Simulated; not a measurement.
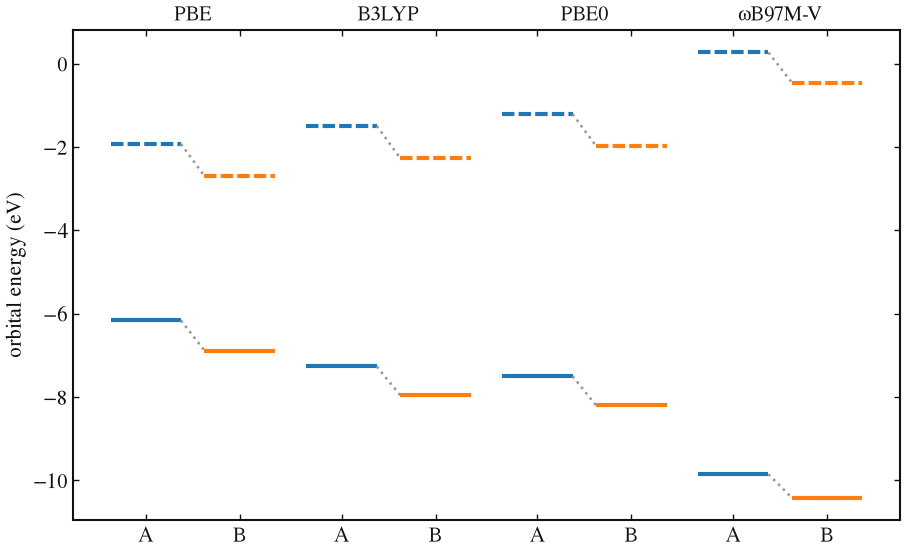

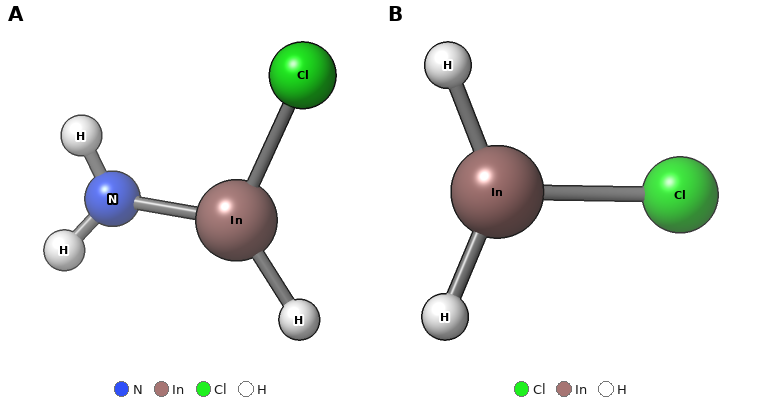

One change: A, InNH₃Cl (SMILES [NH2][InH][Cl]), becomes B, InH₂Cl (SMILES [Cl][InH2]). NH₂ on In is replaced by H. HOMO (solid) and LUMO (dashed) computed in def2-TZVPP at PBE0-D4/def2-TZVP geometries, both minima by their frequencies, gas phase. Empty levels above zero depend strongly on the basis.

### What does the change do to HOMO and LUMO?

PBE: the HOMO falls by 0.73 eV, the LUMO falls by 0.77 eV, and the separation goes from 4.23 to 4.19 eV. B3LYP: the HOMO falls by 0.69 eV, the LUMO falls by 0.77 eV, and the separation goes from 5.77 to 5.69 eV. PBE0: the HOMO falls by 0.70 eV, the LUMO falls by 0.76 eV, and the separation goes from 6.29 to 6.23 eV. ωB97M-V: the HOMO falls by 0.57 eV, the LUMO falls by 0.72 eV, and the separation goes from 10.12 to 9.96 eV.

### Do the functionals agree on the effect?

They agree on the direction for both levels; the HOMO shift lies between −0.73 and −0.57 eV and the LUMO shift between −0.77 and −0.72 eV, while the separations themselves differ by up to 5.9 eV between functionals.

Caveats: core potentials past krypton; spin-orbit coupling is left out, and with In it can shift these values.
